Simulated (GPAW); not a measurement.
**Calculation of the molecule and its ions, with input and output: ZnCl$_{2}$ (part 1 of 2)**

- system: ZnCl$_{2}$
- method: optPBE-vdW/real-space grid, scalar-relativistic datasets (GPAW 26.7.0)

The geometry comes from this level: GFN2-xTB.

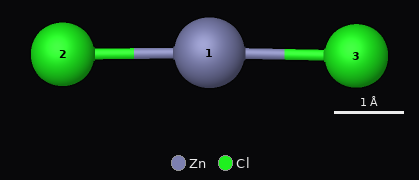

The structure as given in the input (ball-and-stick view, seen on its broad side; atoms are numbered from 1 in the order of the input). Sticks mark near contacts.

### Input (gs_ipea.py)
```python
from ase.io import read
from gpaw import GPAW

# Structure
molecule = read('gs.xyz')
molecule.set_cell([14.0, 14.0, 14.0])
molecule.center()

energies = {}
for name, charge, unpaired in [('neutral', 0, 0), ('oxidised', 1, 1)]:
    molecule.set_initial_magnetic_moments([unpaired / len(molecule)] * len(molecule))
    calc = GPAW(mode='fd',
                maxiter=100,
                xc={'name': 'optPBE-vdW', 'backend': 'libvdwxc'},
                charge=charge,
                h=0.22,
                symmetry='off',
                occupations={'name': 'fermi-dirac', 'width': 0.0, 'fixmagmom': unpaired > 0},
                txt='-')
    molecule.calc = calc
    energies[name] = molecule.get_potential_energy()
    print(f'{name:10} {energies[name]:12.5f} eV')

ip = energies['oxidised'] - energies['neutral']
print(f'Vertical IP = {ip:.3f} eV')
```

### File gs.xyz
```
3

Zn    -0.020200    -0.011640     0.000100
Cl    -0.007360    -0.015790     2.144600
Cl     0.027560     0.027430    -2.144700
```

Run on 1 thread of Arm Neoverse V2, 24 GiB of memory available, shared host.

Launched with:
```bash
python3 gs_ipea.py
```

### Output
```
__  _  _
 | _ |_)|_||  |
 |__||  | ||/\| - 26.7.0

units:  Angstrom and eV
cores:  1
OpenMP: False

Versions:
  Python: 3.12.14
  ASE:    3.29.0
  Numpy:  2.5.5
  Scipy:  1.18.1
  Libxc:  7.0.0

        _gpaw.cpython-312-aarch64-linux-gnu.so

Input parameters:
  mode=FD(),
  charge=0.0,
  h=0.22,
  maxiter=100,
  occupations=Occupations(name='fermi-dirac', width=0.0, fixmagmom=False),
  symmetry=Symmetry(point_group=False, time_reversal=False),
  xc=XC(name='optPBE-vdW', backend='libvdwxc')

Diagonalizing LCAO Hamiltonian
Converting LCAO to fd mode
          .---------------------------------.
         /|                                 |
        / |                                 |
       /  |                                 |
      /   |                                 |
     /    |                                 |
    /     |                                 |
   /      |                                 |
  /       |                                 |
 *        |                                 |
 |        |           Cl                    |
 |        |                                 |
 |        |                                 |
 |        |           Zn                    |
 |        |                                 |
 |        |                                 |
 |        |            Cl                   |
 |        .---------------------------------.
 |       /                                 /
 |      /                                 /
 |     /                                 /
 |    /                                 /
 |   /                                 /
 |  /                                 /
 | /                                 /
 |/                                 /
 *---------------------------------*

Atoms  # Å, Bohr magnetons
|   | symbol |        x |        y |        z |    initial magnetic moments |
|---|--------|----------|----------|----------|-----------------------------|
| 0 |     Zn | 6.976120 | 6.982540 | 7.000150 | ( 0.0000,  0.0000,  0.0000) |
| 1 |     Cl | 6.988960 | 6.978390 | 9.144650 | ( 0.0000,  0.0000,  0.0000) |
| 2 |     Cl | 7.023880 | 7.021610 | 4.855350 | ( 0.0000,  0.0000,  0.0000) |

Unit cell  # Å
| periodic |         x |         y |         z |   lengths |    angles |
|----------|-----------|-----------|-----------|-----------|-----------|
|       no | 14.000000 |  0.000000 |  0.000000 | 14.000000 | 90.000000 |
|       no |  0.000000 | 14.000000 |  0.000000 | 14.000000 | 90.000000 |
|       no |  0.000000 |  0.000000 | 14.000000 | 14.000000 | 90.000000 |

Number of symmetries: 1
Symmetry operations  # r_c * U_cc + t_c -> r_c
|   | kind |            matrix            |
|---|------|------------------------------|
| 0 |  E   |  1, 0, 0,  0, 1, 0,  0, 0, 1 |

BZ-sampling:
  Number of BZ points: 1
  Number of IBZ points: 1

  Monkhorst-Pack size: [1, 1, 1]
  Monkhorst-Pack shift: [0, 0, 0]

K-points  # in reciprocal-cell coordinates
|   |                                coordinates |     weight |
|---|--------------------------------------------|------------|
| 0 | (  0.00000000,   0.00000000,   0.00000000) | 1.00000000 |

Uniform wave function grid shape: (np.int64(63), np.int64(63), np.int64(63))
Spin-components: 1 (collinear spins)
Bands:           17
Projectors:      16
Spin-degeneracy: 2
Datatype:        float64

  Storage: CPU
  Wave functions: 34_006_392 bytes (34_006_392 per core)

Parallelization:
  kpt:    1
  domain: 1
  band:   1

Density:
  Valence electrons: 26.0
  Components: 1
  Grid points: [64 64 64]
  Charge: 0.0  # |e|

Potential:
  Grid points: [64 64 64]

species:
  Zn:
    name:    Zinc
    Z:       30.0
    valence: 12
    core:    18
    charge:  0.0  # [|e|]
    file:    Zn.PBE.gz
    compensation charges:
      type: gauss
      rc: 0.37  # [Å]
      lmax: 2
    cutoffs:
      filter: 2.14  # [Å]
      core: 2.28  # [Å]
    projectors
    | kind |    occ | energy [eV] | rcut [Å] |
    |------|--------|-------------|----------|
    |   4s |  2.000 |      -5.977 |    1.286 |
    |   4p |  0.000 |      -1.117 |    1.270 |
    |   3d | 10.000 |     -10.142 |    1.180 |
    |    s |        |      21.234 |    1.286 |
    |    p |        |      26.095 |    1.270 |
    |    d |        |      17.070 |    1.180 |

    Using partial waves for Zn as LCAO basis

  Cl:
    name:    Chlorine
    Z:       17.0
    valence: 7
    core:    10
    charge:  0.0  # [|e|]
    file:    Cl.PBE.gz
    compensation charges:
      type: gauss
      rc: 0.25  # [Å]
      lmax: 2
    cutoffs:
      filter: 1.40  # [Å]
      core: 1.49  # [Å]
    projectors
    | kind |    occ | energy [eV] | rcut [Å] |
    |------|--------|-------------|----------|
    |   3s |  2.000 |     -20.689 |    0.794 |
    |   3p |  5.000 |      -8.594 |    0.794 |
    |    s |        |       6.523 |    0.794 |
    |    p |        |      18.617 |    0.794 |
    |    d |        |       0.000 |    0.794 |

    Using partial waves for Cl as LCAO basis

Reference energy: -73971.225444  # eV

eigensolver:
  PPCG
  Converge bands: occupied
  niter=2

density mixing:
  MSR1-Mixer
  Pratt-step length: 0.05
  Maximum mixing coefficient: 0.75
  Old densities: 10
  SVD Regularization: 0.005
  Good broyden scale: 1.0
  Trust region scale: 1.0
  Backstep threshold: 4.0
  History deletion threshold: 6.0
  Fourier metric: weight=20.0, sigma=0.015

occupation numbers:
  # Zero width

FastPoissonSolver using
    Stencil: 6*3+1=19 point O(h^6) finite-difference Laplacian
    FFT axes: []
    FST axes: [np.int64(0), np.int64(1), np.int64(2)]

xc functional:
  name: vdW-optPBE with libvdwxc
  Mode: serial
  Semilocal: GGA_X_OPTPBE_VDW+LDA_C_PW with 2 nearest neighbor stencil
  Corresponding non-local functional: vdW-DF
  Local blocksize: 128 x 128 x 128
  PAW datasets: PBE
interpolation: tri-quintic # 5. degree polynomial

Initialization done in: 3.439 s

convergence criteria:
- Maximum [total energy] change in last 3 cyles: 0.0005 eV / valence electron
- Maximum integral of absolute [dens]ity change: 0.0001 electrons / valence electron
- Maximum integral of absolute [eigenst]ate change: 4e-08 eV^2 / valence electron
maximum number of iterations: 100

SCF iterations
|iter     |     time |      energy | eigst |  dens |
|---------|----------|-------------|-------|-------|
|iter:   1| 00:00:04 |  -40.207560 | +0.30 |       |
|iter:   2| 00:00:10 |  -39.985126 | -0.62 | -1.11 |
|iter:   3| 00:00:13 |  -39.129968 | -0.18 | -1.15 |
|iter:   4| 00:00:18 |  -39.126022 | -1.12 | -1.67 |
|iter:   5| 00:00:22 |  -39.128420c| -1.90 | -2.11 |
|iter:   6| 00:00:26 |  -39.128902c| -2.39 | -2.62 |
|iter:   7| 00:00:29 |  -39.128969c| -2.95 | -3.19 |
|iter:   8| 00:00:32 |  -39.128999c| -3.52 | -3.66 |
|iter:   9| 00:00:35 |  -39.129006c| -4.22 | -4.07c|
|iter:  10| 00:00:39 |  -39.129007c| -4.46 | -4.54c|
|iter:  11| 00:00:42 |  -39.129008c| -4.84 | -4.94c|
|iter:  12| 00:00:45 |  -39.129008c| -5.32 | -5.35c|
|iter:  13| 00:00:48 |  -39.129008c| -5.68 | -5.68c|
|iter:  14| 00:00:51 |  -39.129008c| -6.39 | -5.91c|
|iter:  15| 00:00:55 |  -39.129008c| -6.84 | -6.26c|
|iter:  16| 00:00:57 |  -39.129008c| -7.42c| -6.43c|

Converged in 16 steps
SCF loop duration: 54.142 s (3.384 s/step)
Energy contributions relative to reference atoms: (reference = -73971.225444)

Energy contributions:
  Kinetic:          13.897548
  Coulomb:         -13.944644
  Zero:              0.412524
  External:          0.000000
  Xc:              -39.494436
  Entropy:           0.000000
  Spinorbit:         0.000000
  ----------------------------
  Free energy:     -39.129008
  Extrapolated:    -39.129008

dipole moment: (-0.018293, -0.010550, 0.000690)  # |e|*Ang

Fermi level: -5.574
Eigenvalues  # (at kpt = [0.000, 0.000, 0.000])
| band index |      eig [eV] | occ [0-2] |
|------------|---------------|-----------|
|          0 |       -20.527 |     2.000 |
|        ... |               |           |
|          5 |       -13.068 |     2.000 |
|          6 |       -13.063 |     2.000 |
|          7 |       -10.020 |     2.000 |
|          8 |        -9.270 |     2.000 |
|          9 |        -8.250 |     2.000 |
|         10 |        -8.250 |     2.000 |
|         11 |        -7.873 |     2.000 |
|         12 |        -7.873 |     2.000 |
|         13 |        -3.275 |     0.000 |
|         14 |        -1.548 |     0.000 |
|         15 |        -1.545 |     0.000 |
|         16 |        -0.185 |     0.000 |

Gap: 4.598 eV
Transition (v -> c):
  (s=0, k=0, n=12, [0.00, 0.00, 0.00]) -> (s=0, k=0, n=13, [0.00, 0.00, 0.00])
No difference between direct/indirect transitions
vacuum-level: 0.000  # V
neutral       -39.12901 eV
  __  _  _
 | _ |_)|_||  |
 |__||  | ||/\| - 26.7.0

units:  Angstrom and eV
cores:  1
OpenMP: False

Versions:
  Python: 3.12.14
  ASE:    3.29.0
  Numpy:  2.5.5
  Scipy:  1.18.1
  Libxc:  7.0.0

        _gpaw.cpython-312-aarch64-linux-gnu.so

Input parameters:
  mode=FD(),
  charge=1,
  h=0.22,
  maxiter=100,
  occupations=Occupations(name='fermi-dirac', width=0.0, fixmagmom=True),
  symmetry=Symmetry(point_group=False, time_reversal=False),
  xc=XC(name='optPBE-vdW', backend='libvdwxc')

Diagonalizing LCAO Hamiltonian
Converting LCAO to fd mode
          .---------------------------------.
         /|                                 |
        / |                                 |
       /  |                                 |
      /   |                                 |
     /    |                                 |
    /     |                                 |
   /      |                                 |
  /       |                                 |
 *        |                                 |
 |        |           Cl                    |
 |        |                                 |
 |        |                                 |
 |        |           Zn                    |
 |        |                                 |
 |        |                                 |
 |        |            Cl                   |
 |        .---------------------------------.
 |       /                                 /
 |      /                                 /
 |     /                                 /
 |    /                                 /
 |   /                                 /
 |  /                                 /
 | /                                 /
 |/                                 /
 *---------------------------------*
```

Time and hardware: the GPAW run behind this (3 atoms in its input) needed 9.6 min (wall time) on one thread of Arm Neoverse V2. The machine was shared with other jobs.
